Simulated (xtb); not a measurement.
**Geometry relaxation of C3H6B2 (part 1 of 3)**

- system: C3H6B2, SMILES BC(B)C#C
- method: GFN2-xTB (xtb 6.7.1)

The geometry comes from this level: GFN2-xTB.

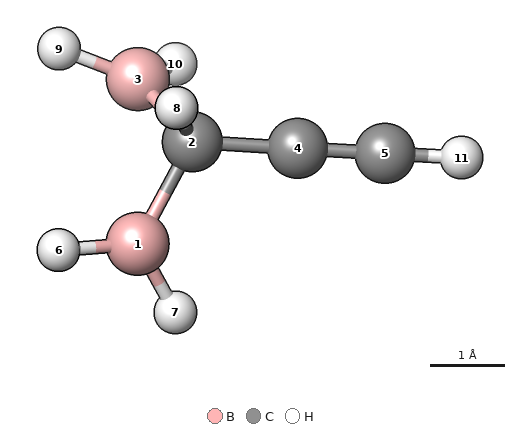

Figure 1. The structure as given in the input (ball-and-stick view, seen at a tilt; atoms are numbered from 1 in the order of the input).

Input (start.xyz)
```
11

B     -0.607860     1.425260     0.126030
C     -0.145690    -0.049430     0.429930
B      1.406370     0.083860     0.660220
C     -0.518210    -1.010470    -0.582860
C     -0.836240    -1.814100    -1.411910
H     -0.658040     2.202370     0.998300
H     -0.891080     1.741080    -0.963380
H     -0.593900    -0.340140     1.387110
H      1.800990     0.558660     1.653350
H      2.156700    -0.277460    -0.159820
H     -1.113050    -2.519630    -2.136960
```

Run on 1 thread of Intel Xeon @ 2.50GHz (Skylake/Cascade Lake), 176 GiB of memory available, shared host.

Launched with:
```bash
xtb start.xyz --ohess vtight --gfn 2 > out.txt 2> xtb.err
```

The program's output
```
* xtb version 6.7.1
   ID    Z sym.   atoms
    1    5 B      1, 3
    2    6 C      2, 4, 5
    3    1 H      6-11

           -------------------------------------------------
          |                Calculation Setup                |
           -------------------------------------------------

          program call               : xtb start.xyz --ohess vtight --gfn 2
          coordinate file            : start.xyz
          omp threads                :                     1

           -------------------------------------------------
          |                 G F N 2 - x T B                 |
           -------------------------------------------------

      * Hamiltonian:
        H0-scaling (s, p, d)           1.850000    2.230000    2.230000
        zeta-weighting                 0.500000
      * Dispersion:
        s8                             2.700000
        a1                             0.520000
        a2                             5.000000
        s9                             5.000000
      * Repulsion:
        kExp                           1.500000    1.000000
        rExp                           1.000000
      * Coulomb:
        alpha                          2.000000
        third order                    shell-resolved
        anisotropic                    true
        a3                             3.000000
        a5                             4.000000
        cn-shift                       1.200000
        cn-exp                         4.000000
        max-rad                        5.000000

          ...................................................
          :                      SETUP                      :
          :.................................................:
          :  # basis functions                  26          :
          :  # atomic orbitals                  26          :
          :  # shells                           16          :
          :  # electrons                        24          :
          :  max. iterations                   250          :
          :  Hamiltonian                  GFN2-xTB          :
          :  restarted?                      false          :
          :  GBSA solvation                  false          :
          :  PC potential                    false          :
          :  electronic temp.          300.0000000     K    :
          :  accuracy                    1.0000000          :
          :  -> integral cutoff          0.2500000E+02      :
          :  -> integral neglect         0.1000000E-07      :
          :  -> SCF convergence          0.1000000E-05 Eh   :
          :  -> wf. convergence          0.1000000E-03 e    :
          :  Broyden damping             0.4000000          :
          :  net charge                          0          :
          :  unpaired electrons                  0          :
          ...................................................

 iter      E             dE          RMSdq      gap      omega  full diag
   1    -11.8247132 -0.118247E+02  0.114E+01    4.40       0.0  T
   2    -12.0524433 -0.227730E+00  0.757E+00    1.52       1.0  T
   3    -12.0347535  0.176898E-01  0.395E+00    3.64       1.0  T
   4    -12.0592625 -0.245090E-01  0.191E+00    2.83       1.0  T
   5    -12.0893140 -0.300516E-01  0.769E-01    2.91       1.0  T
   6    -12.0929225 -0.360849E-02  0.321E-01    2.91       1.0  T
   7    -12.0938128 -0.890279E-03  0.981E-02    2.81       1.0  T
   8    -12.0938535 -0.407533E-04  0.265E-02    2.82       1.1  T
   9    -12.0938552 -0.166003E-05  0.151E-02    2.82       2.0  T
  10    -12.0938571 -0.186418E-05  0.234E-03    2.82      12.9  T
  11    -12.0938571 -0.396365E-07  0.140E-03    2.82      21.6  T
  12    -12.0938571 -0.141232E-07  0.331E-04    2.82      91.0  T
  13    -12.0938571 -0.108040E-08  0.920E-05    2.82     327.8  T

   *** convergence criteria satisfied after 13 iterations ***

         #    Occupation            Energy/Eh            Energy/eV
      -------------------------------------------------------------
         1        2.0000           -0.6014883             -16.3673
       ...           ...                  ...                  ...
         6        2.0000           -0.4772709             -12.9872
         7        2.0000           -0.4507630             -12.2659
         8        2.0000           -0.4468790             -12.1602
         9        2.0000           -0.4314013             -11.7390
        10        2.0000           -0.4238559             -11.5337
        11        2.0000           -0.3929058             -10.6915
        12        2.0000           -0.3812934             -10.3755 (HOMO)
        13                         -0.2775515              -7.5526 (LUMO)
        14                         -0.2276519              -6.1947
        15                         -0.1327150              -3.6114
        16                         -0.1292230              -3.5163
        17                          0.0745381               2.0283
       ...                                ...                  ...
        26                          1.4505909              39.4726
      -------------------------------------------------------------
                  HL-Gap            0.1037419 Eh            2.8230 eV
             Fermi-level           -0.3294224 Eh           -8.9640 eV

 SCC (total)                   0 d,  0 h,  0 min,  0.007 sec
 SCC setup                      ...        0 min,  0.000 sec (  1.271%)
 Dispersion                     ...        0 min,  0.000 sec (  0.873%)
 classical contributions        ...        0 min,  0.000 sec (  0.277%)
 integral evaluation            ...        0 min,  0.001 sec ( 10.975%)
 iterations                     ...        0 min,  0.004 sec ( 56.565%)
 molecular gradient             ...        0 min,  0.002 sec ( 28.333%)
 printout                       ...        0 min,  0.000 sec (  1.527%)

         :::::::::::::::::::::::::::::::::::::::::::::::::::::
         ::                     SUMMARY                     ::
         :::::::::::::::::::::::::::::::::::::::::::::::::::::
         :: total energy             -11.846799003975 Eh    ::
         :: gradient norm              0.000476952614 Eh/a0 ::
         :: HOMO-LUMO gap              2.822960863656 eV    ::
         ::.................................................::
         :: SCC energy               -12.093851488100 Eh    ::
         :: -> isotropic ES            0.039047255384 Eh    ::
         :: -> anisotropic ES          0.005261588664 Eh    ::
         :: -> anisotropic XC          0.008526609947 Eh    ::
         :: -> dispersion             -0.005670937173 Eh    ::
         :: repulsion energy           0.247052484125 Eh    ::
         :: add. restraining           0.000000000000 Eh    ::
         :: total charge               0.000000000000 e     ::
         :::::::::::::::::::::::::::::::::::::::::::::::::::::

      -----------------------------------------------------------
     |                   =====================                   |
     |                        A N C O P T                        |
     |                   =====================                   |
     |               Approximate Normal Coordinate               |
     |                Rational Function Optimizer                |
      -----------------------------------------------------------
      -----------------------------------------------------------
     |                   =====================                   |
     |                        A N C O P T                        |
     |                   =====================                   |
     |               Approximate Normal Coordinate               |
     |                Rational Function Optimizer                |
      -----------------------------------------------------------

          ...................................................
          :                      SETUP                      :
          :.................................................:
          :   optimization level         verytight          :
          :   max. optcycles                   220          :
          :   ANC micro-cycles                  20          :
          :   degrees of freedom                27          :
          :.................................................:
          :   RF solver                   davidson          :
          :   write xtbopt.log                true          :
          :   linear?                        false          :
          :   energy convergence         0.1000000E-06 Eh   :
          :   grad. convergence          0.2000000E-03 Eh/α :
          :   maxmium RF displ.          1.0000000          :
          :   Hlow (freq-cutoff)         0.1000000E-01      :
          :   Hmax (freq-cutoff)         5.0000000          :
          :   S6 in model hess.         20.0000000          :
          ...................................................

generating ANC from exact Hessian ...
Using Lindh-Hessian (1995)
 Shifting diagonal of input Hessian by    9.2875112416362995E-003
 Lowest  eigenvalues of input Hessian
    0.000000    0.000000    0.000000    0.000000    0.000000    0.000000
    0.010000    0.010422    0.013762    0.013870    0.014595    0.023102
    0.030071    0.037915    0.054462    0.055793    0.064002    0.068173
 Highest eigenvalues
    0.888777    0.894944    0.998460    1.092441    1.163151    2.550595

........................................................................
.............................. CYCLE    1 ..............................
........................................................................

 iter      E             dE          RMSdq      gap      omega  full diag
   1    -12.0938571 -0.120939E+02  0.661E-05    2.82       0.0  T
   2    -12.0938571 -0.179323E-10  0.356E-05    2.82     846.4  T
   3    -12.0938571 -0.235900E-11  0.173E-05    2.82    1747.2  T
     SCC iter.                  ...        0 min,  0.001 sec
     gradient                   ...        0 min,  0.002 sec
 * total energy  :   -11.8467990 Eh     change       -0.7129586E-10 Eh
   gradient norm :     0.0004769 Eh/α   predicted     0.0000000E+00 (-100.00%)
   displ. norm   :     0.0094880 α      lambda       -0.1560669E-05
   maximum displ.:     0.0076516 α      in ANC's #7, #4, #5, ...

........................................................................
.............................. CYCLE    2 ..............................
........................................................................

 iter      E             dE          RMSdq      gap      omega  full diag
   1    -12.0940650 -0.120941E+02  0.304E-02    2.82       0.0  T
   2    -12.0940651 -0.539588E-07  0.189E-02    2.82       1.6  T
   3    -12.0940649  0.191246E-06  0.419E-03    2.82       7.2  T
   4    -12.0940651 -0.228920E-06  0.833E-04    2.82      36.2  T
   5    -12.0940651  0.337066E-08  0.643E-04    2.82      46.9  T
     SCC iter.                  ...        0 min,  0.001 sec
     gradient                   ...        0 min,  0.002 sec
 * total energy  :   -11.8467984 Eh     change        0.6480504E-06 Eh
   gradient norm :     0.0005243 Eh/α   predicted    -0.7813753E-06 (-220.57%)
   displ. norm   :     0.0073632 α      lambda       -0.1972341E-05
   maximum displ.:     0.0050517 α      in ANC's #7, #1, #4, ...

........................................................................
.............................. CYCLE    3 ..............................
........................................................................

 iter      E             dE          RMSdq      gap      omega  full diag
   1    -12.0941162 -0.120941E+02  0.232E-02    2.82       0.0  T
   2    -12.0941162 -0.186414E-07  0.144E-02    2.82       2.1  T
   3    -12.0941162  0.265647E-07  0.184E-03    2.82      16.4  T
   4    -12.0941162 -0.388653E-07  0.613E-04    2.82      49.2  T
   5    -12.0941162  0.233621E-09  0.194E-04    2.82     155.1  T
     SCC iter.                  ...        0 min,  0.002 sec
     gradient                   ...        0 min,  0.002 sec
 * total energy  :   -11.8467997 Eh     change       -0.1377189E-05 Eh
   gradient norm :     0.0002225 Eh/α   predicted    -0.9881548E-06 ( -28.25%)
   displ. norm   :     0.0048688 α      lambda       -0.2859443E-06
   maximum displ.:     0.0026729 α      in ANC's #1, #4, #2, ...
```

Time and hardware: the xtb run behind this (11 atoms in its input) took 0.39 s of wall time on one thread of Intel Xeon Platinum 8259CL (Skylake/Cascade Lake). The machine was shared with other jobs.
